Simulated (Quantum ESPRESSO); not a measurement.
# 1T-ZrSSe, 1 layer, stepped through biaxial strain, part 2 of 9

Wanted: a table for 1T-ZrSSe, 1 layer against biaxial strain, and what can be fitted to it.

Quantum ESPRESSO 7.5; plane-wave DFT, PBE, GBRV ultrasoft pseudopotentials.

So far. Step 2 (Relaxing cell and ions of the reference):  The last row is no step: it is a fresh SCF in the final cell with a new plane-wave basis, +0 meV from the row before.

**3. Relaxing the ions, -4 %**

m0.relax.in reads:

```
&control
  prefix = 'm0.relax'
  outdir = './out'
  pseudo_dir = './pseudo'
  nstep = 40
  forc_conv_thr = 0.0003
  calculation = 'relax'
  tstress = .true.
/
&system
  ibrav = 0
  nat = 3
  ntyp = 3
  ecutwfc = 50
  ecutrho = 250
  occupations = 'smearing'
  smearing = 'fd'
  degauss = 0.002
/
&electrons
  conv_thr = 1e-09
  mixing_beta = 0.4
  electron_maxstep = 120
  mixing_mode = 'plain'
/
&ions
/
ATOMIC_SPECIES
  Se  78.9710  se_pbe_v1.uspp.F.UPF
  Zr  91.2240  zr_pbe_v1.uspp.F.UPF
  S   32.0600  s_pbe_v1.4.uspp.F.UPF
CELL_PARAMETERS angstrom
  3.59046325632000 0.00000000000000 0.00000000000000
  -1.79523162816000 3.10943239200000 0.00000000000000
  0.00000000000000 0.00000000000000 18.30225778000000
ATOMIC_POSITIONS crystal
  Se  0.666666666700 0.333333333300 0.417251710600
  Zr  0.000000000000 0.000000000000 0.506841822500
  S   0.333333333300 0.666666666700 0.582657100300
K_POINTS automatic
  12 12 1 0 0 0
```

On the command line:

```bash
$ OMP_NUM_THREADS=1 mpirun -n 4 pw.x -nk 4 -in m0.relax.in > m0.relax.out
```

The program printed:

```text
[banner, memory and clock lines left out]
Program PWSCF v.7.5 starts
[citation notice left out]

[...]
Message from routine setup:
[...]
bravais-lattice index     =            0
     lattice parameter (alat)  =       6.7850  a.u.
     unit-cell volume          =    1378.9003 (a.u.)^3
     number of atoms/cell      =            3
     number of atomic types    =            3
     number of electrons       =        24.00
     number of Kohn-Sham states=           16
     kinetic-energy cutoff     =      50.0000  Ry
     charge density cutoff     =     250.0000  Ry
     scf convergence threshold =      1.0E-09
     mixing beta               =       0.4000
     number of iterations used =            8  plain     mixing
     energy convergence thresh.=      1.0E-04
     force convergence thresh. =      3.0E-04
     Exchange-correlation=  SLA  PW   PBX  PBC
                           (   1   4   3   4   0   0   0)
     nstep                     =           40

[...]
PseudoPot. # 1 for Se read from file:
     ./pseudo/se_pbe_v1.uspp.F.UPF
     Pseudo is Ultrasoft + core correction, Zval =  6.0
     Generated by new atomic code, or converted to UPF format
     Using radial grid of  877 points,  6 beta functions with:
                l(1) =   0
                l(2) =   0
                l(3) =   1
                l(4) =   1
                l(5) =   2
                l(6) =   2
     Q(r) pseudized with  8 coefficients,  rinner =    1.300   1.300   1.300
                                                       1.300   1.300

     PseudoPot. # 2 for Zr read from file:
     ./pseudo/zr_pbe_v1.uspp.F.UPF
     Pseudo is Ultrasoft + core correction, Zval = 12.0
     Generated by new atomic code, or converted to UPF format
     Using radial grid of  887 points,  6 beta functions with:
                l(1) =   0
                l(2) =   0
                l(3) =   1
                l(4) =   1
                l(5) =   2
                l(6) =   2
     Q(r) pseudized with  6 coefficients,  rinner =    1.200   1.200   1.200
                                                       1.200   1.200

     PseudoPot. # 3 for S  read from file:
     ./pseudo/s_pbe_v1.4.uspp.F.UPF
     Pseudo is Ultrasoft + core correction, Zval =  6.0
     Generated by new atomic code, or converted to UPF format
     Using radial grid of  907 points,  6 beta functions with:
                l(1) =   0
                l(2) =   0
                l(3) =   1
                l(4) =   1
                l(5) =   2
                l(6) =   2
     Q(r) pseudized with  8 coefficients,  rinner =    1.300   1.300   1.300
                                                       1.300   1.300

     atomic species   valence    mass     pseudopotential
     Se                6.00    78.97100     Se( 1.00)
     Zr               12.00    91.22400     Zr( 1.00)
     S                 6.00    32.06000     S ( 1.00)

      6 Sym. Ops. (no inversion) found

[...]
number of k points=    19  Fermi-Dirac smearing, width (Ry)=  0.0020
[...]
Dense  grid:    91951 G-vectors     FFT dimensions: (  36,  36, 180)

     Smooth grid:    65927 G-vectors     FFT dimensions: (  32,  32, 160)

     Initial potential from superposition of free atoms

     starting charge      23.9977, renormalised to      24.0000

     negative rho (up, down):  6.047E-02 0.000E+00
     Starting wfcs are   21 randomized atomic wfcs

     per-process dynamical memory:    74.1 Mb

     Self-consistent Calculation

     iteration #  1     ecut=    50.00 Ry     beta= 0.40
     Davidson diagonalization with overlap
     ethr =  1.00E-02,  avg # of iterations =  2.4

     Threshold (ethr) on eigenvalues was too large:
     Diagonalizing with lowered threshold

     Davidson diagonalization with overlap
     ethr =  5.47E-04,  avg # of iterations =  1.4

     negative rho (up, down):  6.161E-02 0.000E+00

     total energy              =    -167.14570098 Ry
     estimated scf accuracy    <       0.14098079 Ry

     iteration #  2     ecut=    50.00 Ry     beta= 0.40
[...]
negative rho (up, down):  6.256E-02 0.000E+00

[...]
total energy              =    -167.15877669 Ry
     estimated scf accuracy    <       0.01742992 Ry

     iteration #  3     ecut=    50.00 Ry     beta= 0.40
[...]
negative rho (up, down):  6.287E-02 0.000E+00

[...]
total energy              =    -167.16127020 Ry
     estimated scf accuracy    <       0.01455632 Ry

     iteration #  4     ecut=    50.00 Ry     beta= 0.40
[...]
negative rho (up, down):  6.310E-02 0.000E+00

[...]
total energy              =    -167.16309747 Ry
     estimated scf accuracy    <       0.00294050 Ry

     iteration #  5     ecut=    50.00 Ry     beta= 0.40
[...]
negative rho (up, down):  6.353E-02 0.000E+00

[...]
total energy              =    -167.16350950 Ry
     estimated scf accuracy    <       0.00089334 Ry

     iteration #  6     ecut=    50.00 Ry     beta= 0.40
[...]
negative rho (up, down):  6.354E-02 0.000E+00

[...]
total energy              =    -167.16357756 Ry
     estimated scf accuracy    <       0.00009878 Ry

[...]
iteration #  9     ecut=    50.00 Ry     beta= 0.40
[...]
negative rho (up, down):  6.351E-02 0.000E+00

[...]
total energy              =    -167.16360458 Ry
     estimated scf accuracy    <       0.00000017 Ry

     iteration # 10     ecut=    50.00 Ry     beta= 0.40
[...]
negative rho (up, down):  6.351E-02 0.000E+00

[...]
total energy              =    -167.16360472 Ry
     estimated scf accuracy    <       0.00000005 Ry

     iteration # 11     ecut=    50.00 Ry     beta= 0.40
[...]
negative rho (up, down):  6.351E-02 0.000E+00

[...]
total energy              =    -167.16360473 Ry
     estimated scf accuracy    <          3.9E-09 Ry

     iteration # 12     ecut=    50.00 Ry     beta= 0.40
[...]
negative rho (up, down):  6.351E-02 0.000E+00

[...]
End of self-consistent calculation

          k = 0.0000 0.0000 0.0000 (  8327 PWs)   bands (ev):

   -50.1132 -28.2422 -28.0566 -28.0566 -14.2891 -13.1512  -5.5389  -4.0543
    -4.0543  -2.4902  -0.9440  -0.9440   0.2259   0.2259   0.9279   3.9455

          k = 0.0000 0.0962 0.0000 (  8257 PWs)   bands (ev):

   -50.1114 -28.2368 -28.0799 -28.0615 -14.2097 -13.1533  -5.4386  -4.2713
    -4.0152  -2.2980  -1.5518  -1.2296   0.3108   0.5538   1.0830   3.4836

[...]
the Fermi energy is    -0.7596 ev

!    total energy              =    -167.16360474 Ry
     estimated scf accuracy    <          1.5E-10 Ry
     smearing contrib. (-TS)   =      -0.00000105 Ry
     internal energy E=F+TS    =    -167.16360369 Ry

     The total energy is F=E-TS. E is the sum of the following terms:
     one-electron contribution =    -644.72074072 Ry
     hartree contribution      =     323.31890007 Ry
     xc contribution           =     -56.08639387 Ry
     ewald contribution        =     210.32463083 Ry

     convergence has been achieved in  12 iterations

     negative rho (up, down):  6.351E-02 0.000E+00

     Forces acting on atoms (cartesian axes, Ry/au):

     atom    1 type  1   force =     0.00000000    0.00000000   -0.02999533
     atom    2 type  2   force =     0.00000000    0.00000000   -0.00339076
     atom    3 type  3   force =     0.00000000    0.00000000    0.03338609

     Total force =     0.045009     Total SCF correction =     0.000024

     Computing stress (Cartesian axis) and pressure

     negative rho (up, down):  6.351E-02 0.000E+00
          total   stress  (Ry/bohr**3)                   (kbar)     P=       28.05
   0.00022062   0.00000000   0.00000000           32.45        0.00        0.00
   0.00000000   0.00022062   0.00000000            0.00       32.45        0.00
   0.00000000   0.00000000   0.00013079            0.00        0.00       19.24

     BFGS Geometry Optimization
     Energy error            =      2.0E-03 Ry
     Gradient error          =      3.3E-02 Ry/Bohr

     number of scf cycles    =   1
     number of bfgs steps    =   0

     energy             new  =    -167.1636047354 Ry

     new trust radius        =       0.0333860906 bohr
     new conv_thr            =       0.0000000010 Ry

ATOMIC_POSITIONS (crystal)
Se               0.6666666667        0.3333333333        0.4163844490
Zr               0.0000000000        0.0000000000        0.5067437847
S                0.3333333333        0.6666666667        0.5836223997

[...]
NEW-OLD atomic charge density approx. for the potential

     negative rho (up, down):  6.338E-02 0.000E+00

     per-process dynamical memory:    79.1 Mb

[...]
!    total energy              =    -167.16536992 Ry
[...]
Total force =     0.033473     Total SCF correction =     0.000029
[...]
number of bfgs steps    =   1
[...]
energy             new  =    -167.1653699201 Ry
[...]
new trust radius        =       0.0367246997 bohr
[...]
!    total energy              =    -167.16673307 Ry
[...]
Total force =     0.020891     Total SCF correction =     0.000025
[...]
number of bfgs steps    =   2
[...]
energy             new  =    -167.1667330714 Ry
[...]
new trust radius        =       0.0550870495 bohr
[...]
!    total energy              =    -167.16761461 Ry
[...]
Total force =     0.002559     Total SCF correction =     0.000023
[...]
number of bfgs steps    =   3
[...]
energy             new  =    -167.1676146148 Ry
[...]
new trust radius        =       0.0072000458 bohr
[...]
!    total energy              =    -167.16762722 Ry
[...]
Total force =     0.000542     Total SCF correction =     0.000024
[...]
number of bfgs steps    =   4
[...]
energy             new  =    -167.1676272224 Ry
[...]
new trust radius        =       0.0005068948 bohr
[...]
Self-consistent Calculation

     iteration #  1     ecut=    50.00 Ry     beta= 0.40
     Davidson diagonalization with overlap
     ethr =  1.00E-06,  avg # of iterations =  2.0

     Threshold (ethr) on eigenvalues was too large:
     Diagonalizing with lowered threshold

     Davidson diagonalization with overlap
     ethr =  5.83E-10,  avg # of iterations =  4.1

     negative rho (up, down):  6.315E-02 0.000E+00

     total energy              =    -167.16762743 Ry
     estimated scf accuracy    <       0.00000006 Ry

[...]
iteration #  7     ecut=    50.00 Ry     beta= 0.40
[...]
negative rho (up, down):  6.315E-02 0.000E+00

[...]
End of self-consistent calculation

          k = 0.0000 0.0000 0.0000 (  8327 PWs)   bands (ev):

   -50.2164 -28.3029 -28.1358 -28.1358 -14.1439 -13.1613  -5.4627  -3.7388
    -3.7388  -2.5525  -0.8794  -0.8794   0.2736   0.2736   0.6843   3.6373

          k = 0.0000 0.0962 0.0000 (  8257 PWs)   bands (ev):

   -50.2147 -28.2980 -28.1575 -28.1404 -14.0686 -13.1565  -5.3615  -3.9950
    -3.7060  -2.3456  -1.4863  -1.1486   0.3166   0.5765   0.8641   3.2521

[...]
the Fermi energy is    -0.7950 ev

!    total energy              =    -167.16762746 Ry
     estimated scf accuracy    <          7.8E-12 Ry
     smearing contrib. (-TS)   =      -0.00002214 Ry
     internal energy E=F+TS    =    -167.16760532 Ry

     The total energy is F=E-TS. E is the sum of the following terms:
     one-electron contribution =    -632.69950689 Ry
     hartree contribution      =     317.28265188 Ry
     xc contribution           =     -56.00466854 Ry
     ewald contribution        =     204.25391823 Ry

     convergence has been achieved in   7 iterations

     negative rho (up, down):  6.315E-02 0.000E+00

     Forces acting on atoms (cartesian axes, Ry/au):

     atom    1 type  1   force =     0.00000000    0.00000000   -0.00008988
     atom    2 type  2   force =     0.00000000    0.00000000    0.00020293
     atom    3 type  3   force =     0.00000000    0.00000000   -0.00011305

     Total force =     0.000249     Total SCF correction =     0.000014

     Computing stress (Cartesian axis) and pressure

     negative rho (up, down):  6.315E-02 0.000E+00
          total   stress  (Ry/bohr**3)                   (kbar)     P=       14.35
   0.00014641  -0.00000000   0.00000000           21.54       -0.00        0.00
   0.00000000   0.00014641  -0.00000000            0.00       21.54       -0.00
   0.00000000  -0.00000000  -0.00000015            0.00       -0.00       -0.02

     Energy error            =      2.4E-07 Ry
     Gradient error          =      2.0E-04 Ry/Bohr

     bfgs converged in   6 scf cycles and   5 bfgs steps
     (criteria: energy <  1.0E-04 Ry, force <  3.0E-04 Ry/Bohr)

     End of BFGS Geometry Optimization

     Final energy             =    -167.1676274591 Ry

     File ./out/m0.relax.bfgs deleted, as requested
Begin final coordinates

ATOMIC_POSITIONS (crystal)
Se               0.6666666667        0.3333333333        0.4136548996
Zr               0.0000000000        0.0000000000        0.5066252878
S                0.3333333333        0.6666666667        0.5864704459
End final coordinates

[...]
```

Wall time 1.9 min (4 MPI ranks of Arm Neoverse V1, shared host); peak memory 0.68 GiB; 7.5 min of CPU time.

Relaxation path:

```
step  energy less that of the first step (eV)  largest force (eV/Å)
   1                                   0.0000                0.8584
   2                                  -0.0240                0.6296
   3                                  -0.0426                0.3859
   4                                  -0.0546                0.0530
   5                                  -0.0547                0.0113
   6                                  -0.0547                0.0052
```

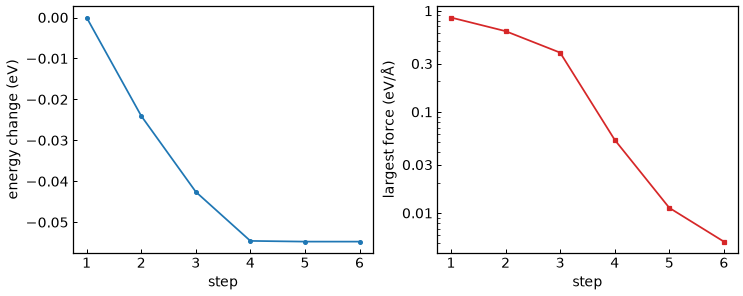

Energy and largest force along the relaxation.

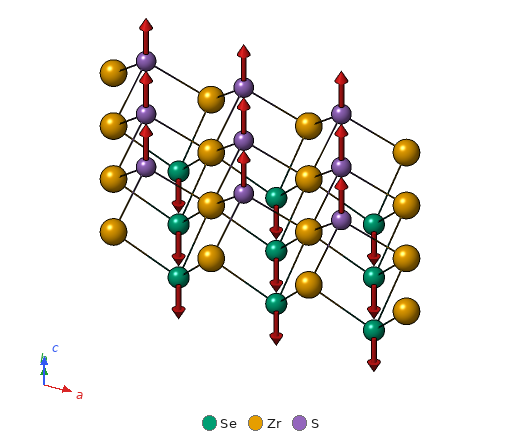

Displacements in the relaxation, exaggerated; the longest in the cell stands for 0.07 Å. 3×3×1 cells are drawn. Some periodic images of atoms are drawn too.

The atoms that moved most (Å):

```
atom     dx     dy      dz  length
  S3  0.000  0.000   0.070   0.070
 Se1  0.000  0.000  -0.066   0.066
```

Final coordinates:

```xyz
3
Lattice="3.5905 0.0000 0.0000 -1.7952 3.1094 0.0000 0.0000 0.0000 18.3023" Properties=species:S:1:pos:R:3
Se    1.7952    1.0365    7.5708
Zr    0.0000    0.0000    9.2724
S     0.0000    2.0730   10.7337
```

The relaxation lowers the energy by 18 meV an atom.

This step gave:

| Quantity | Value |
| --- | --- |
| free energy | -2274.4314 eV |
| energy at zero smearing | -2274.4313 eV |
| Fermi energy | -0.795 eV |

(Part 2 of 9 ends here.)

[Logs are printed without paths, hosts, clocks, repeated set-up lines and the standing remarks that a program may print on its own settings, such as how far it seeks lower states.]

[Hosts, paths, dates, database ids (printed as entryN), source tags and the programs' standing remarks are cut or masked in the printed files.]

[Maps of the electrostatic potential energy from the unnamed code leave out the sawtooth potential of an applied field or a dipole correction, so their vacuum need not be flat; planar profiles and work functions include it.]
